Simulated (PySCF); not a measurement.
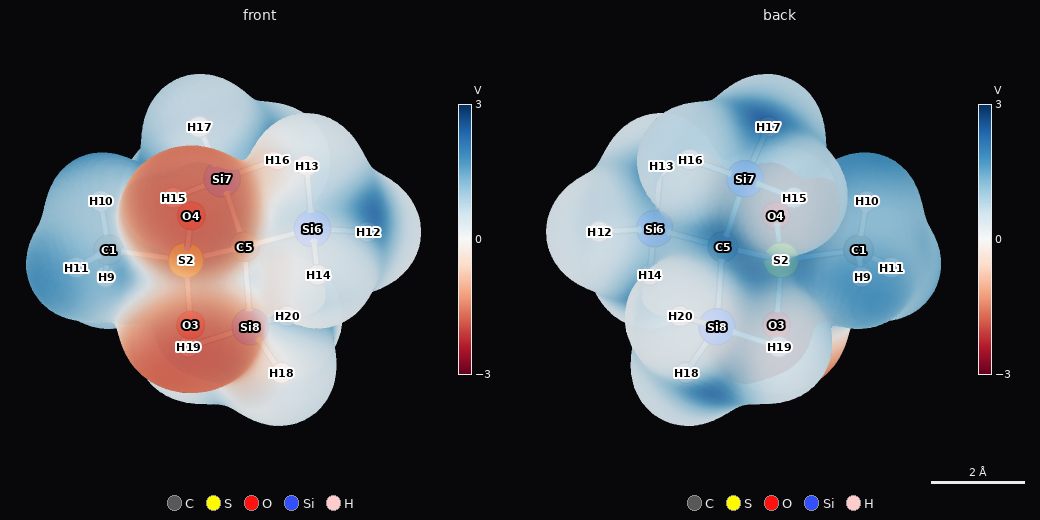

Figure 1: C₂H₁₂O₂SSi₃ (SMILES CS(=O)(=O)C([SiH3])([SiH3])[SiH3]). The molecular electrostatic potential painted on the density surface at 0.004 e/bohr³, seen from the front and from behind; red is negative and blue positive.

Geometry: GFN2-xTB.

Computed with PBE0/pcSseg-1, SCF density, gas phase, non-relativistic in PySCF 2.14.0.

The calculation's input:

```
{"job": {"kind": "nmr", "xc": "PBE0", "basis": "pcSseg-1"}, "charge": 0, "multiplicity": 1}
C      2.294984    -0.594549     0.422805
S      1.119582     0.412478    -0.545519
O      1.215662    -0.061306    -1.909200
O      1.464940     1.792527    -0.310304
C     -0.545325     0.110581    -0.043830
Si    -1.362845     1.717580    -0.671951
Si    -0.627967    -0.070292     1.834350
Si    -0.970924    -1.407723    -1.112563
H      1.967812    -1.626039     0.405733
H      2.346230    -0.207442     1.432111
H      3.255164    -0.496645    -0.070809
H     -2.808802     1.454467    -0.617542
H     -1.046747     2.825372     0.225954
H     -0.976625     1.998057    -2.049642
H     -0.086962    -1.378056     2.237082
H     -2.031807     0.014082     2.238262
H      0.146214     0.982840     2.496163
H     -1.184373    -1.100267    -2.517993
H      0.050656    -2.439496    -0.914853
H     -2.224017    -1.915490    -0.531289
```

Command:

```sh
OMP_NUM_THREADS=1 python probes_run.py task.json out
```

Describe the electrostatic potential map.

Answer. The most negative region (about −1.8 V) lies over O3 and O4, the most positive (about +2.2 V) over Si6, Si7 and Si8.

What dipole moment does the calculation give?

Answer. Its dipole moment is 3.47 D.

Run time: the PBE0/pcSseg-1 NMR shielding run behind this (20 atoms in its input) needed 65 s of wall time on one thread of Arm Neoverse V2, with a peak memory of 1.1 GiB. The host was shared with other jobs, which can slow a run.
